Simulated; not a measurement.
## Si2H2O: molecular dynamics (part 1 of 2)

- system: Si2H2O
- method: UKS PBE0-D4/def2-SVP

It belongs to a series of runs on one base structure; here: dynamics from the start. Figures and captions count atoms from 1; the log counts them from 0 in places.

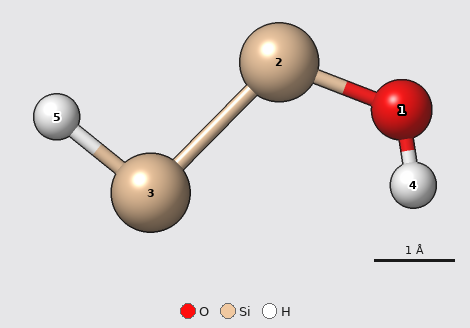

The input geometry (ball-and-stick view, seen on its broad side; atoms are numbered from 1 in the order of the input).

Summary

| quantity | value |
| --- | --- |
| outcome | finished |
| mean temperature over the second half | 155 K |
| trajectory | 150 steps, 75 fs |
| ensemble | nvt_langevin |
| temperature in the input | 300.0 K |
| time step | 0.5 fs |
| potential energy (last step) | −17817.1622 eV |
| mean-field energy (last step) | −17817.0671 eV |
| ⟨S²⟩ (last step) | 1.000 |
| largest force (length of the vector) (last step) | 2.080 eV/Å |
| hardware | 1 thread of AMD EPYC (Zen 5), 16 GiB of memory available, shared host |
| wall time | 2.9 min |
| peak memory | 0.17 GiB |

Remarks

⟨S²⟩ is 1.00 against 0.00 for a pure state: the solution is spin-contaminated. So short a trajectory is not equilibrated. The logged temperature at the start can lie below the typed one, since it is counted over all degrees of freedom. The temperature stays far from the 300 K of the thermostat over the second half: the run isn't equilibrated.

Input file
```yaml
crystal:
  periodic: [false, false, false]
  atoms:
    - { symbol: O, position_ang: [-1.68162, -0.4554, -0.496886] }
    - { symbol: Si, position_ang: [-0.151257, -0.916922, -0.050064] }
    - { symbol: Si, position_ang: [1.258518, 0.870998, 0.380083] }
    - { symbol: H, position_ang: [-1.902804, 0.481994, -0.55809] }
    - { symbol: H, position_ang: [2.477152, 0.01933, 0.724966] }
magnetization:
  spin_polarized: true
basis:
  gaussian: { orbitals: def2-SVP }
hamiltonian:
  xc: pbe0
  dispersion: d4
md:
  timestep: 0.5
  n_steps: 150
  ensemble: nvt_langevin
  temperature: 300.0
  initial_velocities: maxwell_boltzmann
  seed: 587509
  friction: 0.001
```

Run as:
```bash
dft run input.yaml --threads 1 --pin off --max-ram 2048MiB --backend cpu --events-out ev --progress --plain --runs-dir out
```

The program's output
```
Engine: dft, x86_64-unknown-linux-gnu
Functional definition: PBE0
  parameter a = 0.25
  parameter kappa = 0.804
  parameter beta = 0.06672455060314922
  exchange = (1 - a)*pbe_x(kappa = kappa, mu = beta*pi^2/3) + a*exact_x
  correlation = pbe_c(beta = beta)
597 factors; integrals over basis functions are off by at most 3.2e-4 eV
mean field evaluation 1: about -17812.3701 eV, gradient 3.2e1 eV
mean field evaluation 2: about -17788.7807 eV, gradient 7.6e1 eV
mean field evaluation 4: about -17814.7725 eV, gradient 1.2e1 eV
mean field evaluation 8: about -17816.3231 eV, gradient 1.1e-1 eV
mean field evaluation 16: about -17816.4068 eV, gradient 6.2e-2 eV
mean field evaluation 32: about -17817.1580 eV, gradient 1.6e-5 eV
mean field evaluation 64: about -17817.1159 eV, gradient 1.4e-1 eV
mean field -17817.15799022 eV, -654.7684792370 hartree, gradient 5.8e-6 eV, S^2 1.024478; 5 other end points of the search recorded, 0 dependent functions left out
the calculation of the forces begins
reference -17817.15801352 eV, -654.7684800933 hartree; 19, 19 occupied and 41, 41 virtual orbitals, 597 factors
md step     0: t =     0.00 fs  T =   240.0 K  F+E_penalty+E_count = -17817.25393632 eV  E_kin = 0.155112 eV  (180 SCF iters)
these checks for a lower state are left out or cut short: starts, cluster_reference, orbital_swaps, neighbouring_geometries, increment
597 factors; integrals over basis functions are off by at most 3.1e-4 eV
mean field -17817.15462777 eV, -654.7683556694 hartree, gradient 1.3e-7 eV, S^2 1.024423; 0 other end points of the search recorded, 0 dependent functions left out
the calculation of the forces begins
reference -17817.15465108 eV, -654.7683565261 hartree; 19, 19 occupied and 41, 41 virtual orbitals, 597 factors
md step     1: t =     0.50 fs  T =   230.4 K  F+E_penalty+E_count = -17817.25062755 eV  E_kin = 0.148888 eV  (67 SCF iters)
[... from here on the SCF iterations and repeated set-up lines of each step are left out, up to the last step ...]
md step     2: t =     1.00 fs  T =   220.4 K  F+E_penalty+E_count = -17817.24206847 eV  E_kin = 0.142459 eV  (66 SCF iters)
md step     3: t =     1.50 fs  T =   203.4 K  F+E_penalty+E_count = -17817.23166037 eV  E_kin = 0.131445 eV  (67 SCF iters)
md step     4: t =     2.00 fs  T =   188.7 K  F+E_penalty+E_count = -17817.22282225 eV  E_kin = 0.121935 eV  (40 SCF iters)
md step     5: t =     2.50 fs  T =   179.8 K  F+E_penalty+E_count = -17817.21763700 eV  E_kin = 0.116216 eV  (51 SCF iters)
md step     6: t =     3.00 fs  T =   180.9 K  F+E_penalty+E_count = -17817.21681279 eV  E_kin = 0.116914 eV  (66 SCF iters)
md step     7: t =     3.50 fs  T =   177.1 K  F+E_penalty+E_count = -17817.21910966 eV  E_kin = 0.114486 eV  (65 SCF iters)
md step     8: t =     4.00 fs  T =   176.6 K  F+E_penalty+E_count = -17817.22116014 eV  E_kin = 0.114143 eV  (67 SCF iters)
md step     9: t =     4.50 fs  T =   174.0 K  F+E_penalty+E_count = -17817.21967900 eV  E_kin = 0.112459 eV  (42 SCF iters)
md step    10: t =     5.00 fs  T =   164.8 K  F+E_penalty+E_count = -17817.21329136 eV  E_kin = 0.106534 eV  (40 SCF iters)
md step    11: t =     5.50 fs  T =   152.5 K  F+E_penalty+E_count = -17817.20306802 eV  E_kin = 0.098562 eV  (39 SCF iters)
md step    12: t =     6.00 fs  T =   135.6 K  F+E_penalty+E_count = -17817.19243375 eV  E_kin = 0.087666 eV  (66 SCF iters)
md step    13: t =     6.50 fs  T =   122.7 K  F+E_penalty+E_count = -17817.18473837 eV  E_kin = 0.079325 eV  (65 SCF iters)
md step    14: t =     7.00 fs  T =   122.2 K  F+E_penalty+E_count = -17817.18241618 eV  E_kin = 0.078980 eV  (39 SCF iters)
md step    15: t =     7.50 fs  T =   122.2 K  F+E_penalty+E_count = -17817.18515268 eV  E_kin = 0.078977 eV  (65 SCF iters)
md step    16: t =     8.00 fs  T =   131.4 K  F+E_penalty+E_count = -17817.18898265 eV  E_kin = 0.084945 eV  (65 SCF iters)
md step    17: t =     8.50 fs  T =   130.1 K  F+E_penalty+E_count = -17817.18902465 eV  E_kin = 0.084068 eV  (65 SCF iters)
md step    18: t =     9.00 fs  T =   125.2 K  F+E_penalty+E_count = -17817.18263385 eV  E_kin = 0.080910 eV  (65 SCF iters)
md step    19: t =     9.50 fs  T =   104.4 K  F+E_penalty+E_count = -17817.17071055 eV  E_kin = 0.067489 eV  (65 SCF iters)
md step    20: t =    10.00 fs  T =    81.8 K  F+E_penalty+E_count = -17817.15695896 eV  E_kin = 0.052857 eV  (66 SCF iters)
md step    21: t =    10.50 fs  T =    67.0 K  F+E_penalty+E_count = -17817.14568259 eV  E_kin = 0.043299 eV  (38 SCF iters)
md step    22: t =    11.00 fs  T =    56.7 K  F+E_penalty+E_count = -17817.13977875 eV  E_kin = 0.036632 eV  (38 SCF iters)
md step    23: t =    11.50 fs  T =    64.9 K  F+E_penalty+E_count = -17817.14024025 eV  E_kin = 0.041967 eV  (38 SCF iters)
md step    24: t =    12.00 fs  T =    71.7 K  F+E_penalty+E_count = -17817.14586232 eV  E_kin = 0.046349 eV  (38 SCF iters)
md step    25: t =    12.50 fs  T =    84.9 K  F+E_penalty+E_count = -17817.15357478 eV  E_kin = 0.054873 eV  (39 SCF iters)
md step    26: t =    13.00 fs  T =    92.1 K  F+E_penalty+E_count = -17817.16013301 eV  E_kin = 0.059546 eV  (64 SCF iters)
md step    27: t =    13.50 fs  T =    96.4 K  F+E_penalty+E_count = -17817.16255280 eV  E_kin = 0.062272 eV  (38 SCF iters)
md step    28: t =    14.00 fs  T =    92.3 K  F+E_penalty+E_count = -17817.16025763 eV  E_kin = 0.059659 eV  (39 SCF iters)
md step    29: t =    14.50 fs  T =    86.8 K  F+E_penalty+E_count = -17817.15567686 eV  E_kin = 0.056085 eV  (39 SCF iters)
md step    30: t =    15.00 fs  T =    83.3 K  F+E_penalty+E_count = -17817.15284568 eV  E_kin = 0.053815 eV  (39 SCF iters)
md step    31: t =    15.50 fs  T =    87.7 K  F+E_penalty+E_count = -17817.15518758 eV  E_kin = 0.056677 eV  (39 SCF iters)
md step    32: t =    16.00 fs  T =   106.7 K  F+E_penalty+E_count = -17817.16282191 eV  E_kin = 0.068952 eV  (39 SCF iters)
md step    33: t =    16.50 fs  T =   118.9 K  F+E_penalty+E_count = -17817.17218753 eV  E_kin = 0.076859 eV  (39 SCF iters)
md step    34: t =    17.00 fs  T =   131.3 K  F+E_penalty+E_count = -17817.17829653 eV  E_kin = 0.084883 eV  (64 SCF iters)
md step    35: t =    17.50 fs  T =   133.4 K  F+E_penalty+E_count = -17817.17791829 eV  E_kin = 0.086199 eV  (65 SCF iters)
md step    36: t =    18.00 fs  T =   121.5 K  F+E_penalty+E_count = -17817.17119010 eV  E_kin = 0.078510 eV  (64 SCF iters)
md step    37: t =    18.50 fs  T =   108.9 K  F+E_penalty+E_count = -17817.16107052 eV  E_kin = 0.070387 eV  (64 SCF iters)
md step    38: t =    19.00 fs  T =    98.7 K  F+E_penalty+E_count = -17817.15168271 eV  E_kin = 0.063797 eV  (64 SCF iters)
md step    39: t =    19.50 fs  T =    93.5 K  F+E_penalty+E_count = -17817.14680932 eV  E_kin = 0.060447 eV  (38 SCF iters)
md step    40: t =    20.00 fs  T =    95.3 K  F+E_penalty+E_count = -17817.14745573 eV  E_kin = 0.061621 eV  (38 SCF iters)
md step    41: t =    20.50 fs  T =   111.3 K  F+E_penalty+E_count = -17817.15302628 eV  E_kin = 0.071915 eV  (65 SCF iters)
md step    42: t =    21.00 fs  T =   127.3 K  F+E_penalty+E_count = -17817.16136554 eV  E_kin = 0.082242 eV  (63 SCF iters)
md step    43: t =    21.50 fs  T =   136.0 K  F+E_penalty+E_count = -17817.16832041 eV  E_kin = 0.087884 eV  (65 SCF iters)
md step    44: t =    22.00 fs  T =   146.2 K  F+E_penalty+E_count = -17817.17052607 eV  E_kin = 0.094519 eV  (66 SCF iters)
md step    45: t =    22.50 fs  T =   145.7 K  F+E_penalty+E_count = -17817.16635452 eV  E_kin = 0.094147 eV  (65 SCF iters)
md step    46: t =    23.00 fs  T =   128.4 K  F+E_penalty+E_count = -17817.15749379 eV  E_kin = 0.083002 eV  (65 SCF iters)
md step    47: t =    23.50 fs  T =   119.8 K  F+E_penalty+E_count = -17817.14913799 eV  E_kin = 0.077429 eV  (64 SCF iters)
md step    48: t =    24.00 fs  T =   115.7 K  F+E_penalty+E_count = -17817.14563966 eV  E_kin = 0.074767 eV  (38 SCF iters)
md step    49: t =    24.50 fs  T =   119.5 K  F+E_penalty+E_count = -17817.14845187 eV  E_kin = 0.077204 eV  (65 SCF iters)
md step    50: t =    25.00 fs  T =   129.0 K  F+E_penalty+E_count = -17817.15477223 eV  E_kin = 0.083398 eV  (65 SCF iters)
md step    51: t =    25.50 fs  T =   131.0 K  F+E_penalty+E_count = -17817.15936799 eV  E_kin = 0.084696 eV  (64 SCF iters)
md step    52: t =    26.00 fs  T =   132.9 K  F+E_penalty+E_count = -17817.15886793 eV  E_kin = 0.085873 eV  (64 SCF iters)
md step    53: t =    26.50 fs  T =   118.8 K  F+E_penalty+E_count = -17817.15289035 eV  E_kin = 0.076793 eV  (66 SCF iters)
md step    54: t =    27.00 fs  T =   107.8 K  F+E_penalty+E_count = -17817.14382443 eV  E_kin = 0.069647 eV  (65 SCF iters)
md step    55: t =    27.50 fs  T =    94.8 K  F+E_penalty+E_count = -17817.13493418 eV  E_kin = 0.061299 eV  (65 SCF iters)
md step    56: t =    28.00 fs  T =    87.8 K  F+E_penalty+E_count = -17817.12985492 eV  E_kin = 0.056772 eV  (38 SCF iters)
md step    57: t =    28.50 fs  T =    91.7 K  F+E_penalty+E_count = -17817.13083408 eV  E_kin = 0.059240 eV  (38 SCF iters)
md step    58: t =    29.00 fs  T =   101.5 K  F+E_penalty+E_count = -17817.13834058 eV  E_kin = 0.065627 eV  (38 SCF iters)
md step    59: t =    29.50 fs  T =   116.3 K  F+E_penalty+E_count = -17817.15059281 eV  E_kin = 0.075180 eV  (66 SCF iters)
md step    60: t =    30.00 fs  T =   138.8 K  F+E_penalty+E_count = -17817.16434842 eV  E_kin = 0.089722 eV  (68 SCF iters)
md step    61: t =    30.50 fs  T =   154.8 K  F+E_penalty+E_count = -17817.17572209 eV  E_kin = 0.100071 eV  (67 SCF iters)
md step    62: t =    31.00 fs  T =   165.6 K  F+E_penalty+E_count = -17817.18189738 eV  E_kin = 0.107059 eV  (119 SCF iters)
md step    63: t =    31.50 fs  T =   166.2 K  F+E_penalty+E_count = -17817.18352793 eV  E_kin = 0.107442 eV  (67 SCF iters)
md step    64: t =    32.00 fs  T =   170.6 K  F+E_penalty+E_count = -17817.18370112 eV  E_kin = 0.110236 eV  (67 SCF iters)
md step    65: t =    32.50 fs  T =   178.9 K  F+E_penalty+E_count = -17817.18645558 eV  E_kin = 0.115592 eV  (68 SCF iters)
md step    66: t =    33.00 fs  T =   187.6 K  F+E_penalty+E_count = -17817.19406193 eV  E_kin = 0.121232 eV  (67 SCF iters)
md step    67: t =    33.50 fs  T =   201.7 K  F+E_penalty+E_count = -17817.20483464 eV  E_kin = 0.130350 eV  (68 SCF iters)
md step    68: t =    34.00 fs  T =   215.5 K  F+E_penalty+E_count = -17817.21474862 eV  E_kin = 0.139270 eV  (66 SCF iters)
md step    69: t =    34.50 fs  T =   220.8 K  F+E_penalty+E_count = -17817.21989111 eV  E_kin = 0.142679 eV  (66 SCF iters)
md step    70: t =    35.00 fs  T =   228.2 K  F+E_penalty+E_count = -17817.21862737 eV  E_kin = 0.147471 eV  (67 SCF iters)
md step    71: t =    35.50 fs  T =   216.7 K  F+E_penalty+E_count = -17817.21225042 eV  E_kin = 0.140028 eV  (67 SCF iters)
md step    72: t =    36.00 fs  T =   212.0 K  F+E_penalty+E_count = -17817.20408206 eV  E_kin = 0.137007 eV  (67 SCF iters)
md step    73: t =    36.50 fs  T =   205.1 K  F+E_penalty+E_count = -17817.19826177 eV  E_kin = 0.132533 eV  (68 SCF iters)
md step    74: t =    37.00 fs  T =   207.5 K  F+E_penalty+E_count = -17817.19790287 eV  E_kin = 0.134108 eV  (66 SCF iters)
md step    75: t =    37.50 fs  T =   217.4 K  F+E_penalty+E_count = -17817.20372009 eV  E_kin = 0.140485 eV  (68 SCF iters)
md step    76: t =    38.00 fs  T =   234.1 K  F+E_penalty+E_count = -17817.21352005 eV  E_kin = 0.151277 eV  (67 SCF iters)
md step    77: t =    38.50 fs  T =   255.2 K  F+E_penalty+E_count = -17817.22308666 eV  E_kin = 0.164911 eV  (70 SCF iters)
md step    78: t =    39.00 fs  T =   258.3 K  F+E_penalty+E_count = -17817.22775082 eV  E_kin = 0.166933 eV  (68 SCF iters)
md step    79: t =    39.50 fs  T =   258.8 K  F+E_penalty+E_count = -17817.22409553 eV  E_kin = 0.167270 eV  (68 SCF iters)
md step    80: t =    40.00 fs  T =   237.4 K  F+E_penalty+E_count = -17817.21228093 eV  E_kin = 0.153404 eV  (68 SCF iters)
md step    81: t =    40.50 fs  T =   205.0 K  F+E_penalty+E_count = -17817.19732932 eV  E_kin = 0.132512 eV  (67 SCF iters)
md step    82: t =    41.00 fs  T =   188.0 K  F+E_penalty+E_count = -17817.18550371 eV  E_kin = 0.121473 eV  (40 SCF iters)
md step    83: t =    41.50 fs  T =   181.0 K  F+E_penalty+E_count = -17817.18053685 eV  E_kin = 0.117003 eV  (42 SCF iters)
md step    84: t =    42.00 fs  T =   182.5 K  F+E_penalty+E_count = -17817.18139114 eV  E_kin = 0.117932 eV  (68 SCF iters)
md step    85: t =    42.50 fs  T =   184.0 K  F+E_penalty+E_count = -17817.18323905 eV  E_kin = 0.118924 eV  (68 SCF iters)
md step    86: t =    43.00 fs  T =   178.7 K  F+E_penalty+E_count = -17817.18125556 eV  E_kin = 0.115513 eV  (68 SCF iters)
md step    87: t =    43.50 fs  T =   164.0 K  F+E_penalty+E_count = -17817.17324821 eV  E_kin = 0.106023 eV  (70 SCF iters)
md step    88: t =    44.00 fs  T =   142.2 K  F+E_penalty+E_count = -17817.16088032 eV  E_kin = 0.091922 eV  (68 SCF iters)
md step    89: t =    44.50 fs  T =   120.9 K  F+E_penalty+E_count = -17817.14860341 eV  E_kin = 0.078123 eV  (68 SCF iters)
md step    90: t =    45.00 fs  T =   106.0 K  F+E_penalty+E_count = -17817.14021959 eV  E_kin = 0.068511 eV  (40 SCF iters)
md step    91: t =    45.50 fs  T =   103.8 K  F+E_penalty+E_count = -17817.13781966 eV  E_kin = 0.067079 eV  (40 SCF iters)
md step    92: t =    46.00 fs  T =   106.3 K  F+E_penalty+E_count = -17817.14179236 eV  E_kin = 0.068687 eV  (40 SCF iters)
md step    93: t =    46.50 fs  T =   120.1 K  F+E_penalty+E_count = -17817.15025808 eV  E_kin = 0.077601 eV  (40 SCF iters)
md step    94: t =    47.00 fs  T =   133.2 K  F+E_penalty+E_count = -17817.15931897 eV  E_kin = 0.086105 eV  (40 SCF iters)
md step    95: t =    47.50 fs  T =   141.4 K  F+E_penalty+E_count = -17817.16502012 eV  E_kin = 0.091393 eV  (40 SCF iters)
md step    96: t =    48.00 fs  T =   138.6 K  F+E_penalty+E_count = -17817.16467360 eV  E_kin = 0.089608 eV  (40 SCF iters)
md step    97: t =    48.50 fs  T =   134.0 K  F+E_penalty+E_count = -17817.15843226 eV  E_kin = 0.086621 eV  (65 SCF iters)
md step    98: t =    49.00 fs  T =   119.0 K  F+E_penalty+E_count = -17817.14984695 eV  E_kin = 0.076923 eV  (67 SCF iters)
md step    99: t =    49.50 fs  T =   108.2 K  F+E_penalty+E_count = -17817.14425572 eV  E_kin = 0.069921 eV  (69 SCF iters)
md step   100: t =    50.00 fs  T =   110.1 K  F+E_penalty+E_count = -17817.14486649 eV  E_kin = 0.071156 eV  (42 SCF iters)
md step   101: t =    50.50 fs  T =   122.8 K  F+E_penalty+E_count = -17817.15134174 eV  E_kin = 0.079357 eV  (71 SCF iters)
md step   102: t =    51.00 fs  T =   134.4 K  F+E_penalty+E_count = -17817.15979943 eV  E_kin = 0.086865 eV  (109 SCF iters)
md step   103: t =    51.50 fs  T =   144.4 K  F+E_penalty+E_count = -17817.16548806 eV  E_kin = 0.093318 eV  (71 SCF iters)
md step   104: t =    52.00 fs  T =   144.5 K  F+E_penalty+E_count = -17817.16570746 eV  E_kin = 0.093378 eV  (71 SCF iters)
md step   105: t =    52.50 fs  T =   140.5 K  F+E_penalty+E_count = -17817.16122701 eV  E_kin = 0.090796 eV  (73 SCF iters)
md step   106: t =    53.00 fs  T =   133.8 K  F+E_penalty+E_count = -17817.15542447 eV  E_kin = 0.086506 eV  (68 SCF iters)
md step   107: t =    53.50 fs  T =   131.0 K  F+E_penalty+E_count = -17817.15227411 eV  E_kin = 0.084649 eV  (69 SCF iters)
md step   108: t =    54.00 fs  T =   133.6 K  F+E_penalty+E_count = -17817.15466041 eV  E_kin = 0.086319 eV  (40 SCF iters)
md step   109: t =    54.50 fs  T =   151.7 K  F+E_penalty+E_count = -17817.16302951 eV  E_kin = 0.098044 eV  (92 SCF iters)
md step   110: t =    55.00 fs  T =   171.1 K  F+E_penalty+E_count = -17817.17607480 eV  E_kin = 0.110581 eV  (71 SCF iters)
md step   111: t =    55.50 fs  T =   193.9 K  F+E_penalty+E_count = -17817.18993933 eV  E_kin = 0.125292 eV  (94 SCF iters)
md step   112: t =    56.00 fs  T =   203.6 K  F+E_penalty+E_count = -17817.19910475 eV  E_kin = 0.131610 eV  (69 SCF iters)
md step   113: t =    56.50 fs  T =   205.8 K  F+E_penalty+E_count = -17817.19979181 eV  E_kin = 0.133028 eV  (67 SCF iters)
md step   114: t =    57.00 fs  T =   193.3 K  F+E_penalty+E_count = -17817.19121045 eV  E_kin = 0.124958 eV  (69 SCF iters)
md step   115: t =    57.50 fs  T =   173.8 K  F+E_penalty+E_count = -17817.17688871 eV  E_kin = 0.112317 eV  (68 SCF iters)
md step   116: t =    58.00 fs  T =   160.4 K  F+E_penalty+E_count = -17817.16311038 eV  E_kin = 0.103662 eV  (72 SCF iters)
md step   117: t =    58.50 fs  T =   147.9 K  F+E_penalty+E_count = -17817.15549708 eV  E_kin = 0.095592 eV  (82 SCF iters)
md step   118: t =    59.00 fs  T =   147.5 K  F+E_penalty+E_count = -17817.15533098 eV  E_kin = 0.095342 eV  (84 SCF iters)
md step   119: t =    59.50 fs  T =   153.3 K  F+E_penalty+E_count = -17817.15951863 eV  E_kin = 0.099057 eV  (68 SCF iters)
md step   120: t =    60.00 fs  T =   158.7 K  F+E_penalty+E_count = -17817.16242487 eV  E_kin = 0.102598 eV  (68 SCF iters)
md step   121: t =    60.50 fs  T =   154.4 K  F+E_penalty+E_count = -17817.15926122 eV  E_kin = 0.099801 eV  (79 SCF iters)
md step   122: t =    61.00 fs  T =   138.0 K  F+E_penalty+E_count = -17817.14905302 eV  E_kin = 0.089215 eV  (67 SCF iters)
md step   123: t =    61.50 fs  T =   120.5 K  F+E_penalty+E_count = -17817.13457053 eV  E_kin = 0.077863 eV  (66 SCF iters)
md step   124: t =    62.00 fs  T =    95.8 K  F+E_penalty+E_count = -17817.12060994 eV  E_kin = 0.061943 eV  (66 SCF iters)
md step   125: t =    62.50 fs  T =    84.0 K  F+E_penalty+E_count = -17817.11258353 eV  E_kin = 0.054306 eV  (40 SCF iters)
md step   126: t =    63.00 fs  T =    86.6 K  F+E_penalty+E_count = -17817.11257381 eV  E_kin = 0.055968 eV  (62 SCF iters)
md step   127: t =    63.50 fs  T =   100.6 K  F+E_penalty+E_count = -17817.11938695 eV  E_kin = 0.065048 eV  (40 SCF iters)
md step   128: t =    64.00 fs  T =   114.5 K  F+E_penalty+E_count = -17817.12991827 eV  E_kin = 0.073981 eV  (40 SCF iters)
md step   129: t =    64.50 fs  T =   129.4 K  F+E_penalty+E_count = -17817.13907146 eV  E_kin = 0.083642 eV  (66 SCF iters)
md step   130: t =    65.00 fs  T =   140.1 K  F+E_penalty+E_count = -17817.14177830 eV  E_kin = 0.090535 eV  (67 SCF iters)
md step   131: t =    65.50 fs  T =   128.0 K  F+E_penalty+E_count = -17817.13536931 eV  E_kin = 0.082716 eV  (66 SCF iters)
md step   132: t =    66.00 fs  T =   113.1 K  F+E_penalty+E_count = -17817.12155512 eV  E_kin = 0.073119 eV  (67 SCF iters)
md step   133: t =    66.50 fs  T =    89.8 K  F+E_penalty+E_count = -17817.10667962 eV  E_kin = 0.058019 eV  (65 SCF iters)
md step   134: t =    67.00 fs  T =    76.5 K  F+E_penalty+E_count = -17817.09950078 eV  E_kin = 0.049434 eV  (40 SCF iters)
md step   135: t =    67.50 fs  T =    83.0 K  F+E_penalty+E_count = -17817.10433072 eV  E_kin = 0.053638 eV  (38 SCF iters)
md step   136: t =    68.00 fs  T =   104.6 K  F+E_penalty+E_count = -17817.11906545 eV  E_kin = 0.067626 eV  (106 SCF iters)
md step   137: t =    68.50 fs  T =   131.8 K  F+E_penalty+E_count = -17817.13653940 eV  E_kin = 0.085157 eV  (65 SCF iters)
md step   138: t =    69.00 fs  T =   152.7 K  F+E_penalty+E_count = -17817.14924029 eV  E_kin = 0.098685 eV  (65 SCF iters)
md step   139: t =    69.50 fs  T =   160.6 K  F+E_penalty+E_count = -17817.15364731 eV  E_kin = 0.103793 eV  (68 SCF iters)
md step   140: t =    70.00 fs  T =   164.3 K  F+E_penalty+E_count = -17817.15101587 eV  E_kin = 0.106187 eV  (65 SCF iters)
md step   141: t =    70.50 fs  T =   157.2 K  F+E_penalty+E_count = -17817.14624997 eV  E_kin = 0.101590 eV  (65 SCF iters)
md step   142: t =    71.00 fs  T =   159.8 K  F+E_penalty+E_count = -17817.14523398 eV  E_kin = 0.103262 eV  (65 SCF iters)
md step   143: t =    71.50 fs  T =   171.3 K  F+E_penalty+E_count = -17817.15097813 eV  E_kin = 0.110735 eV  (66 SCF iters)
md step   144: t =    72.00 fs  T =   188.0 K  F+E_penalty+E_count = -17817.16332272 eV  E_kin = 0.121490 eV  (66 SCF iters)
md step   145: t =    72.50 fs  T =   210.0 K  F+E_penalty+E_count = -17817.17920732 eV  E_kin = 0.135734 eV  (65 SCF iters)
```
